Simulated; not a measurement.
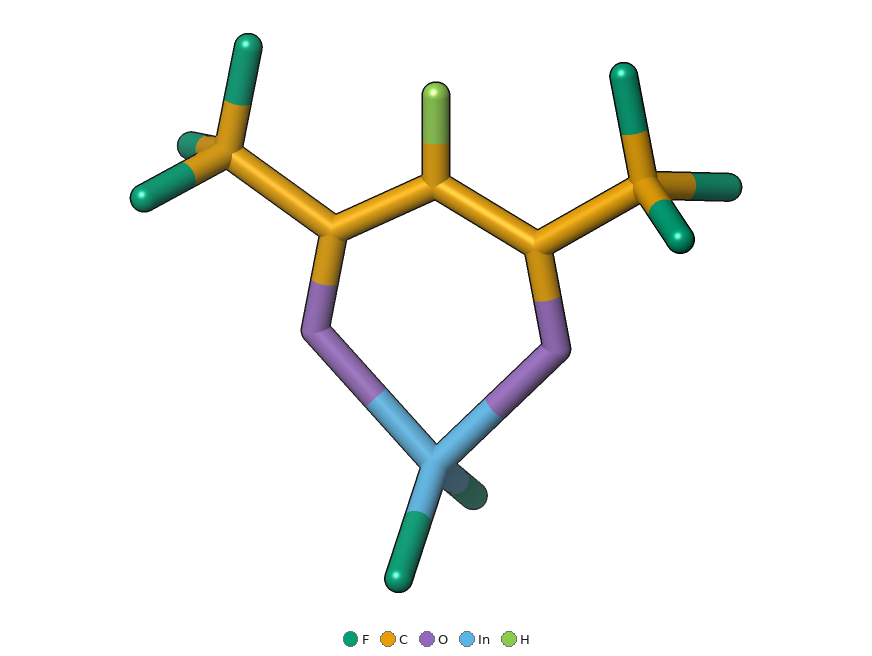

Starting geometry of the run.

Input:

```yaml
crystal:
  periodic: [false, false, false]
  atoms:
    - {symbol: F, position_ang: [-2.148339, 2.676810, -0.541153]}
    - {symbol: C, position_ang: [-1.752953, 1.976830, 0.516530]}
    - {symbol: F, position_ang: [-2.824749, 1.621659, 1.216514]}
    - {symbol: F, position_ang: [-0.996780, 2.762217, 1.279011]}
    - {symbol: C, position_ang: [-1.000675, 0.716266, 0.049254]}
    - {symbol: C, position_ang: [0.319057, 0.540312, 0.449046]}
    - {symbol: C, position_ang: [1.093326, -0.556189, 0.087551]}
    - {symbol: C, position_ang: [2.545448, -0.635708, 0.595793]}
    - {symbol: F, position_ang: [2.874141, 0.409842, 1.349967]}
    - {symbol: F, position_ang: [2.704154, -1.738737, 1.318999]}
    - {symbol: F, position_ang: [3.377182, -0.682166, -0.439090]}
    - {symbol: O, position_ang: [0.778187, -1.543860, -0.625184]}
    - {symbol: In, position_ang: [-1.100902, -1.855994, -1.530448]}
    - {symbol: F, position_ang: [-2.001922, -3.311996, -0.653709]}
    - {symbol: F, position_ang: [-0.938084, -1.645834, -3.435614]}
    - {symbol: O, position_ang: [-1.712899, -0.029854, -0.671054]}
    - {symbol: H, position_ang: [0.766707, 1.295800, 1.073788]}
basis:
  gaussian: {orbitals: def2-SVP}
hamiltonian: {xc: {name: PBE}}
md: {timestep: 0.5 fs, n_steps: 20, ensemble: nve, temperature: 1500, initial_velocities: maxwell_boltzmann, seed: 967}
```

It was started with:

```sh
dft run in.yaml --threads 11 --pin off --events-out ev --progress --plain --max-ram 174080MiB --backend cuda --devices 0, --max-vram 75GiB
```

Output (its end):

```
mean field -36151.40085503 eV, -1328.5394771228 hartree, gradient 2.4e-5 eV, S^2 0.000000; 1 other end points of the search recorded, 0 dependent functions left out
the calculation of the forces begins
reference -36151.40090940 eV, -1328.5394791207 hartree; 70, 70 occupied and 171, 171 virtual orbitals, 2634 factors
md step    20: t =    10.00 fs  T =  1051.3 K  F+E_penalty+E_count = -36151.40085503 eV  E_kin = 2.038461 eV  conserved = -36149.36239424 eV  (38 SCF iters)
Total energy: -36151.40090940 eV, -1328.5394791207 hartree
Atom 0 at    -2.395380     2.709012    -0.621103 Å, force     1.667866    -0.260656     2.121675 eV/Å
Atom 1 at    -1.778097     2.085593     0.483661 Å, force    -1.257038    -0.488263     0.114680 eV/Å
Atom 2 at    -2.841872     1.636131     1.269789 Å, force     1.580988     0.802329    -0.790584 eV/Å
Atom 3 at    -0.933516     2.847873     1.277330 Å, force    -1.627830    -0.144305    -1.529107 eV/Å
Atom 4 at    -0.993553     0.846387     0.001903 Å, force     1.050599    -2.865006     0.050583 eV/Å
Atom 5 at     0.345232     0.546729     0.440061 Å, force     0.217975    -0.688894    -1.141600 eV/Å
Atom 6 at     1.189703    -0.645204     0.139252 Å, force    -2.726740     1.757356    -1.668299 eV/Å
Atom 7 at     2.619996    -0.660397     0.621999 Å, force     0.234656    -0.224286     1.372219 eV/Å
Atom 8 at     2.877721     0.366520     1.521531 Å, force     0.137636    -1.023900    -1.372295 eV/Å
Atom 9 at     2.725582    -1.837273     1.322499 Å, force     0.716405     0.747562    -0.587219 eV/Å
Atom 10 at     3.470073    -0.630240    -0.440222 Å, force    -0.368948     0.051325     1.263576 eV/Å
Atom 11 at     0.901481    -1.640715    -0.637873 Å, force    -0.089580     0.932781     1.020308 eV/Å
Atom 12 at    -1.114407    -1.855772    -1.555067 Å, force     0.746786     0.326875     1.021737 eV/Å
Atom 13 at    -1.925743    -3.329491    -0.641828 Å, force    -0.493741    -0.873169     0.604604 eV/Å
Atom 14 at    -1.089196    -1.671343    -3.444562 Å, force     0.105664     0.237724    -1.562512 eV/Å
Atom 15 at    -1.692130    -0.040133    -0.633343 Å, force    -0.440705     1.432205     0.234404 eV/Å
Atom 16 at     0.861250     1.414308     0.816480 Å, force     0.546007     0.280322     0.847829 eV/Å
Dipole moment:     0.311966     0.463359     0.192353 e Å
```

Self-consistency was reached.

Run time: the run behind this (17 atoms in its input) took 24 s (wall time) on one NVIDIA H100 GPU, with 11 threads of AMD EPYC 7R13. The host was shared, and the program was a development build.
